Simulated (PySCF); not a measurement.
# Solver options tried on SH

Aim: find out which solver settings change the answer for SH.

Method: method and basis as typed in the scripts; program: PySCF 2.14.0.

1 further run of the same task is left out (it didn't finish).

## Step 1: The starting structure

SH: 2 atoms, charge 0, spin multiplicity 2.

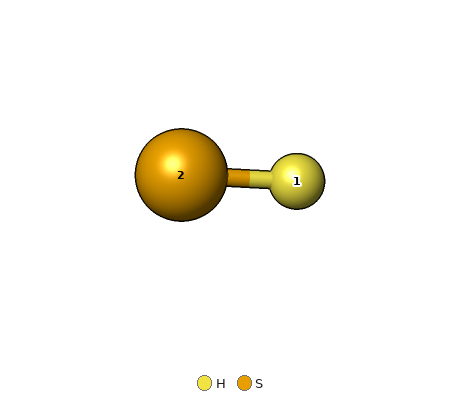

The starting geometry (hydrogen yellow, sulfur amber); atoms are numbered from 1 in the order of the file.

## Step 2: The base run

The input, input.py:

```python
from pyscf import gto, scf

mol = gto.M(
    atom='H 0 0 0; S 0 0 1.24',
    basis='def2-tzvpp',
    charge=0,
    spin=1,
    verbose=4,
)
mf = scf.UHF(mol)
mf.kernel()
mf.analyze()
print('orbital energies (hartree):', [e[max(0, n-3):n+3].round(4) for e, n in zip(mf.mo_energy, mol.nelec)])
```

Started as:

```console
> OMP_NUM_THREADS=1 python input.py
```

Its log is not repeated here.

Base result: E(SCF) = -398.093750 Eh, 11 cycles, ⟨S²⟩ = 0.764, μ = 0.92 D.

The bond length is a typed value, not an optimised one.

## Step 3: Level shift 1 hartree

Run 1 changes level shift: none → 1 hartree.

input.py: that of step 2 with these lines changed.

```diff
@@ -10,2 +10,3 @@
 mf = scf.UHF(mol)
+mf.level_shift = 1.0
 mf.kernel()
```

Started as:

```console
> OMP_NUM_THREADS=1 python input.py
```

The log of the run:

```text
PySCF version 2.14.0

[INPUT] verbose = 4
[INPUT] num. atoms = 2
[INPUT] num. electrons = 17
[INPUT] charge = 0
[INPUT] spin (= nelec alpha-beta = 2S) = 1
[INPUT] symmetry False subgroup None
[INPUT] Mole.unit = angstrom
[INPUT] Symbol           X                Y                Z      unit          X                Y                Z       unit  Magmom
[INPUT]  1 H      0.000000000000   0.000000000000   0.000000000000 AA    0.000000000000   0.000000000000   0.000000000000 Bohr   0.0
[INPUT]  2 S      0.000000000000   0.000000000000   1.240000000000 AA    0.000000000000   0.000000000000   2.343260394461 Bohr   0.0

nuclear repulsion = 6.82809304412903
number of shells = 20
number of NR pGTOs = 79
number of NR cGTOs = 56
basis = def2-tzvpp
ecp = {}

******** <class 'pyscf.scf.uhf.UHF'> ********
method = UHF
initial guess = minao
damping factor = 0
level_shift factor = 1.0
DIIS = <class 'pyscf.scf.diis.CDIIS'>
diis_start_cycle = 1
diis_space = 8
diis_damp = 0
SCF conv_tol = 1e-09
SCF conv_tol_grad = None
SCF max_cycles = 50
direct_scf = True
direct_scf_tol = 1e-13
number electrons alpha = 9  beta = 8
Set gradient conv threshold to 3.16228e-05
init E= -397.922303248593
[... the frontier-level lines of each cycle are left out ...]

cycle= 1 E= -398.050565945719  delta_E= -0.128  |g|= 0.236  |ddm|= 0.686
cycle= 2 E= -398.081887096726  delta_E= -0.0313  |g|= 0.105  |ddm|= 0.108
cycle= 3 E= -398.089438318053  delta_E= -0.00755  |g|= 0.0567  |ddm|= 0.0592
cycle= 4 E= -398.092189933207  delta_E= -0.00275  |g|= 0.0323  |ddm|= 0.0416
cycle= 5 E= -398.093221030055  delta_E= -0.00103  |g|= 0.018  |ddm|= 0.0288
cycle= 6 E= -398.093574751306  delta_E= -0.000354  |g|= 0.01  |ddm|= 0.0183
cycle= 7 E= -398.09369225912  delta_E= -0.000118  |g|= 0.00565  |ddm|= 0.011
cycle= 8 E= -398.093731475275  delta_E= -3.92e-05  |g|= 0.00317  |ddm|= 0.0066
cycle= 9 E= -398.093744057636  delta_E= -1.26e-05  |g|= 0.00179  |ddm|= 0.00389
cycle= 10 E= -398.093748179696  delta_E= -4.12e-06  |g|= 0.000991  |ddm|= 0.0024
cycle= 11 E= -398.093749449073  delta_E= -1.27e-06  |g|= 0.000562  |ddm|= 0.00141
cycle= 12 E= -398.093749866484  delta_E= -4.17e-07  |g|= 0.000317  |ddm|= 0.00087
cycle= 13 E= -398.093750001211  delta_E= -1.35e-07  |g|= 0.000182  |ddm|= 0.000531
cycle= 14 E= -398.093750046083  delta_E= -4.49e-08  |g|= 0.000104  |ddm|= 0.000335
cycle= 15 E= -398.093750061078  delta_E= -1.5e-08  |g|= 6e-05  |ddm|= 0.000214
cycle= 16 E= -398.093750065997  delta_E= -4.92e-09  |g|= 3.47e-05  |ddm|= 0.000134
cycle= 17 E= -398.093750067601  delta_E= -1.6e-09  |g|= 2.02e-05  |ddm|= 8.3e-05
cycle= 18 E= -398.093750068126  delta_E= -5.24e-10  |g|= 1.17e-05  |ddm|= 5.11e-05
Extra cycle  E= -398.093750068336  delta_E= -2.11e-10  |g|= 4.43e-06  |ddm|= 5.25e-05
converged SCF energy = -398.093750068336  <S^2> = 0.7638244  2S+1 = 2.013777
**** SCF Summaries ****
Total Energy =                        -398.093750068336419
Nuclear Repulsion Energy =               6.828093044129034
One-electron Energy =                 -563.708696061453338
Two-electron Energy =                  158.786852948987843
Two-electron Coulomb Energy =          184.201346789092014
DFT Exchange-Correlation Energy =      -25.414493840104171
**** MO energy ****
                             alpha | beta                alpha | beta
MO #1   energy= -91.9773088076427  | -91.9674381134574  occ= 1 | 1
MO #2   energy= -8.98363182996755  | -8.9739153499819   occ= 1 | 1
MO #3   energy= -6.67960722971171  | -6.65684716994935  occ= 1 | 1
MO #4   energy= -6.66165932823052  | -6.6542974049074   occ= 1 | 1
MO #5   energy= -6.65963308450778  | -6.6377869682599   occ= 1 | 1
MO #6   energy= -1.00480986242658  | -0.915998297747695 occ= 1 | 1
MO #7   energy= -0.566989918007685 | -0.544364388511489 occ= 1 | 1
MO #8   energy= -0.47002834765911  | -0.379818759309011 occ= 1 | 1
MO #9   energy= -0.400850334875926 | 0.00840852672262926 occ= 1 | 0
MO #10  energy= 0.148808079386193  | 0.157645919905377  occ= 0 | 0
MO #11  energy= 0.289951597838815  | 0.306414089325834  occ= 0 | 0
MO #12  energy= 0.384712386408268  | 0.422236026365209  occ= 0 | 0
MO #13  energy= 0.415808390266985  | 0.452689283779922  occ= 0 | 0
MO #14  energy= 0.442771598709755  | 0.457915681724119  occ= 0 | 0
MO #15  energy= 0.455202828989959  | 0.494288310365594  occ= 0 | 0
MO #16  energy= 0.49197953457951   | 0.526575869115415  occ= 0 | 0
MO #17  energy= 0.49796070477338   | 0.571887880400064  occ= 0 | 0
MO #18  energy= 0.501899698164029  | 0.574444252579165  occ= 0 | 0
MO #19  energy= 0.66857646523399   | 0.688297122395252  occ= 0 | 0
MO #20  energy= 0.855536821402133  | 0.868934096431285  occ= 0 | 0
MO #21  energy= 1.04874273152323   | 1.06866960301379   occ= 0 | 0
MO #22  energy= 1.06939357889693   | 1.07066092089066   occ= 0 | 0
MO #23  energy= 1.40376274145115   | 1.41958062951067   occ= 0 | 0
MO #24  energy= 1.6853099639174    | 1.7202143170512    occ= 0 | 0
MO #25  energy= 1.71627346109966   | 1.72417896409728   occ= 0 | 0
MO #26  energy= 1.71697834474955   | 1.7514028383655    occ= 0 | 0
MO #27  energy= 1.72051467810137   | 1.75147432633343   occ= 0 | 0
MO #28  energy= 1.88622266341889   | 1.89462503134942   occ= 0 | 0
MO #29  energy= 1.88747466315008   | 1.9189552885212    occ= 0 | 0
MO #30  energy= 1.88819523048202   | 1.91923799757387   occ= 0 | 0
MO #31  energy= 1.90670356244012   | 1.9534708273588    occ= 0 | 0
MO #32  energy= 1.90691484906398   | 1.95347446588632   occ= 0 | 0
MO #33  energy= 2.02433273055973   | 2.03085208786877   occ= 0 | 0
MO #34  energy= 2.02897554236802   | 2.08421019629213   occ= 0 | 0
MO #35  energy= 2.07713743315809   | 2.0925747065211    occ= 0 | 0
MO #36  energy= 2.1933968778449    | 2.2299660097479    occ= 0 | 0
MO #37  energy= 2.23113400625125   | 2.23453918881301   occ= 0 | 0
MO #38  energy= 2.41264452573727   | 2.41898737471878   occ= 0 | 0
MO #39  energy= 2.96326835910074   | 2.96722522352234   occ= 0 | 0
MO #40  energy= 3.61315498650182   | 3.61706461015783   occ= 0 | 0
MO #41  energy= 3.61334009172081   | 3.61708460748285   occ= 0 | 0
MO #42  energy= 3.96919675897235   | 3.97274972592083   occ= 0 | 0
MO #43  energy= 3.98028232271006   | 3.97855422487658   occ= 0 | 0
MO #44  energy= 4.35874401811975   | 4.36467688622771   occ= 0 | 0
MO #45  energy= 4.37264990257457   | 4.37264955769903   occ= 0 | 0
MO #46  energy= 4.39328223568801   | 4.39326766481963   occ= 0 | 0
MO #47  energy= 5.10453853228845   | 5.10698783414257   occ= 0 | 0
MO #48  energy= 7.19280540813861   | 7.20356056788808   occ= 0 | 0
MO #49  energy= 7.19317839029215   | 7.2037237012119    occ= 0 | 0
MO #50  energy= 7.32231478380648   | 7.3337697181931    occ= 0 | 0
MO #51  energy= 7.34533401712098   | 7.34698183814141   occ= 0 | 0
MO #52  energy= 7.60407943559438   | 7.60997965507535   occ= 0 | 0
MO #53  energy= 9.47826565431532   | 9.51557924776329   occ= 0 | 0
MO #54  energy= 9.51065948121044   | 9.5165771955731    occ= 0 | 0
MO #55  energy= 9.93769433064606   | 9.94290615295201   occ= 0 | 0
MO #56  energy= 20.957507513148    | 20.969534356735    occ= 0 | 0

To work with the spin densities directly, `use mulliken_meta_spin()` only printing them here.

 ** Mulliken spin pop alpha/beta on meta-lowdin orthogonal AOs **
 ** Mulliken Spin Density (per AO)  **
spin_pop of  0 H 1s       -0.02164
spin_pop of  0 H 2s       -0.00042
spin_pop of  0 H 3s        0.00012
spin_pop of  0 H 2px       0.00007
spin_pop of  0 H 2py       0.00039
spin_pop of  0 H 2pz       0.00012
spin_pop of  0 H 3px       0.00000
spin_pop of  0 H 3py       0.00001
spin_pop of  0 H 3pz      -0.00003
spin_pop of  0 H 3dxy     -0.00000
spin_pop of  0 H 3dyz      0.00002
spin_pop of  0 H 3dz^2     0.00001
spin_pop of  0 H 3dxz      0.00001
spin_pop of  0 H 3dx2-y2   -0.00000
spin_pop of  1 S 1s       -0.00000
spin_pop of  1 S 2s        0.00000
spin_pop of  1 S 3s        0.03081
spin_pop of  1 S 4s       -0.00020
spin_pop of  1 S 5s        0.00002
spin_pop of  1 S 2px       0.00001
spin_pop of  1 S 2py       0.00006
spin_pop of  1 S 2pz       0.00000
spin_pop of  1 S 3px       0.17474
spin_pop of  1 S 3py       0.82341
spin_pop of  1 S 3pz      -0.01105
spin_pop of  1 S 4px      -0.00048
spin_pop of  1 S 4py       0.00005
spin_pop of  1 S 4pz       0.00040
spin_pop of  1 S 5px      -0.00000
spin_pop of  1 S 5py       0.00003
spin_pop of  1 S 5pz       0.00002
spin_pop of  1 S 6px      -0.00001
spin_pop of  1 S 6py       0.00003
spin_pop of  1 S 6pz       0.00004
spin_pop of  1 S 3dxy     -0.00031
spin_pop of  1 S 3dyz      0.00067
spin_pop of  1 S 3dz^2     0.00260
spin_pop of  1 S 3dxz      0.00059
spin_pop of  1 S 3dx2-y2   -0.00023
spin_pop of  1 S 4dxy      0.00000
spin_pop of  1 S 4dyz      0.00001
spin_pop of  1 S 4dz^2    -0.00007
spin_pop of  1 S 4dxz      0.00000
spin_pop of  1 S 4dx2-y2    0.00000
spin_pop of  1 S 5dxy     -0.00001
spin_pop of  1 S 5dyz      0.00002
spin_pop of  1 S 5dz^2    -0.00002
spin_pop of  1 S 5dxz      0.00001
spin_pop of  1 S 5dx2-y2   -0.00000
spin_pop of  1 S 4f-3      0.00024
spin_pop of  1 S 4f-2      0.00005
spin_pop of  1 S 4f-1     -0.00002
spin_pop of  1 S 4f+0     -0.00023
spin_pop of  1 S 4f+1     -0.00011
spin_pop of  1 S 4f+2      0.00004
spin_pop of  1 S 4f+3      0.00025
 ** Mulliken Spin Density (per atom)  **
spin density of  0 H =     -0.02134
spin density of  1 S =      1.02134
 ** Mulliken pop alpha/beta on meta-lowdin orthogonal AOs **
 ** Mulliken pop       alpha | beta **
pop of  0 H 1s        0.43717 | 0.45882
pop of  0 H 2s        0.00816 | 0.00857
pop of  0 H 3s        0.00090 | 0.00078
pop of  0 H 2px       0.00085 | 0.00078
pop of  0 H 2py       0.00055 | 0.00017
pop of  0 H 2pz       0.00338 | 0.00326
pop of  0 H 3px       0.00001 | 0.00001
pop of  0 H 3py       0.00001 | 0.00000
pop of  0 H 3pz       0.00043 | 0.00046
pop of  0 H 3dxy      0.00000 | 0.00001
pop of  0 H 3dyz      0.00002 | 0.00000
pop of  0 H 3dz^2     0.00045 | 0.00044
pop of  0 H 3dxz      0.00002 | 0.00000
pop of  0 H 3dx2-y2    0.00000 | 0.00000
pop of  1 S 1s        1.00000 | 1.00000
pop of  1 S 2s        0.99998 | 0.99998
pop of  1 S 3s        0.91444 | 0.88364
pop of  1 S 4s        0.00318 | 0.00338
pop of  1 S 5s        0.00005 | 0.00003
pop of  1 S 2px       1.00000 | 0.99999
pop of  1 S 2py       1.00000 | 0.99994
pop of  1 S 2pz       0.99999 | 0.99999
pop of  1 S 3px       0.99752 | 0.82279
pop of  1 S 3py       0.99809 | 0.17468
pop of  1 S 3pz       0.61264 | 0.62370
pop of  1 S 4px       0.00031 | 0.00079
pop of  1 S 4py       0.00022 | 0.00017
pop of  1 S 4pz       0.00520 | 0.00481
pop of  1 S 5px       0.00005 | 0.00005
pop of  1 S 5py       0.00004 | 0.00001
pop of  1 S 5pz       0.00017 | 0.00016
pop of  1 S 6px       0.00001 | 0.00002
pop of  1 S 6py       0.00004 | 0.00001
pop of  1 S 6pz       0.00021 | 0.00017
pop of  1 S 3dxy      0.00095 | 0.00126
pop of  1 S 3dyz      0.00073 | 0.00006
pop of  1 S 3dz^2     0.01137 | 0.00877
pop of  1 S 3dxz      0.00089 | 0.00029
pop of  1 S 3dx2-y2    0.00070 | 0.00092
pop of  1 S 4dxy      0.00000 | 0.00000
pop of  1 S 4dyz      0.00001 | 0.00000
pop of  1 S 4dz^2     0.00015 | 0.00023
pop of  1 S 4dxz      0.00001 | 0.00001
pop of  1 S 4dx2-y2    0.00000 | 0.00000
pop of  1 S 5dxy      0.00000 | 0.00001
pop of  1 S 5dyz      0.00002 | 0.00000
pop of  1 S 5dz^2     0.00005 | 0.00007
pop of  1 S 5dxz      0.00002 | 0.00001
pop of  1 S 5dx2-y2    0.00000 | 0.00001
pop of  1 S 4f-3      0.00026 | 0.00001
pop of  1 S 4f-2      0.00005 | 0.00000
pop of  1 S 4f-1      0.00001 | 0.00003
pop of  1 S 4f+0      0.00032 | 0.00055
pop of  1 S 4f+1      0.00005 | 0.00016
pop of  1 S 4f+2      0.00004 | 0.00000
pop of  1 S 4f+3      0.00025 | 0.00000
In total             9.00000 | 8.00000
 ** Mulliken atomic charges   ( Nelec_alpha | Nelec_beta ) **
charge of  0H =      0.07477  (     0.45194      0.47329 )
charge of  1S =     -0.07477  (     8.54806      7.52671 )
Dipole moment(X, Y, Z, Debye):  0.00000,  0.00000, -0.91717
orbital energies (hartree): [array([-0.567 , -0.47  , -0.4009,  0.1488,  0.29  ,  0.3847]), array([-0.916 , -0.5444, -0.3798,  0.0084,  0.1576,  0.3064])]
```

It took 1.2 s on 1 thread of Arm Neoverse V1, shared host.

Result: E(SCF) = -398.093750 Eh (no change), 18 cycles, ⟨S²⟩ = 0.764, μ = 0.92 D.

[end of part 1 of 3]
